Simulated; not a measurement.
In doubt: masses and optical values from hybrid runs of this build are listed as unsure (in some of the runs), which bears on the screening that GW takes from such a start.

GaAs (4H polytype) (P6_3mc), computed twice by G0W0.

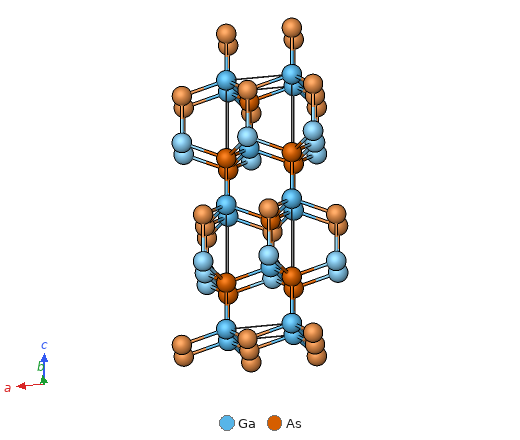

The structure (gallium blue, arsenic orange). Some periodic images of atoms are drawn too.

```xyz
8
Lattice="3.9962 0.0000 0.0000 -1.9981 3.4608 0.0000 0.0000 0.0000 13.0930" Properties=species:S:1:pos:R:3 pbc="T T T"
Ga    0.0000    0.0000    0.0040
Ga    0.0000    2.3072    3.2707
Ga    0.0000    0.0000    6.5504
Ga    1.9981    1.1536    9.8172
As    0.0000    0.0000    2.4494
As    0.0000    2.3072    5.7323
As    0.0000    0.0000    8.9958
As    1.9981    1.1536   12.2788
```

The structure was relaxed with PBEsol. This is not the form that GaAs usually takes at ambient conditions. The runs that relaxed it are not among those shown.

The first (start PBEsol, 6×6×2 mesh, 540 empty bands, screening to 120 eV, PAW set soft_1 files; 8 threads of Arm Neoverse V2, shared host) gave, on its mesh: starting gap 0.44 eV, G0W0 gap 1.23 eV, RPA ε∞ (mean) 49.50, 16 min.

The second gave: starting gap 1.41 eV, G0W0 gap 1.78 eV, RPA ε∞ (mean) 10.81, 19 min.

**Question.** What was changed in the input? Choose among start, files, mesh, bands and cutoff, frequency model or another key.

Changed: start from PBEsol to HSE06. A jump of this size in the start, with ε∞ moving the other way, marks another functional. Other changes could give like numbers; this is the one that was made.

Limits: not at the basis limit; mesh may overstate the screening; no spin-orbit coupling; coarse k mesh.

[Paths, hosts, dates, memory and timing lines, banners, echoed tables and standing remarks are left out of the program output.]

[Logs are printed without paths, hosts, clocks, repeated set-up lines and the standing remarks that a program may print on its own settings, such as how far it seeks lower states.]

[Runs of the session that timed out or met a known fault of the program may be left out.]

[Cells called generated may have been cut or substituted from an entry of the Crystallography Open Database or the Materials Project.]

[Hosts, paths, dates, database ids (printed as entryN), source tags and the programs' standing remarks are cut or masked in the printed files.]
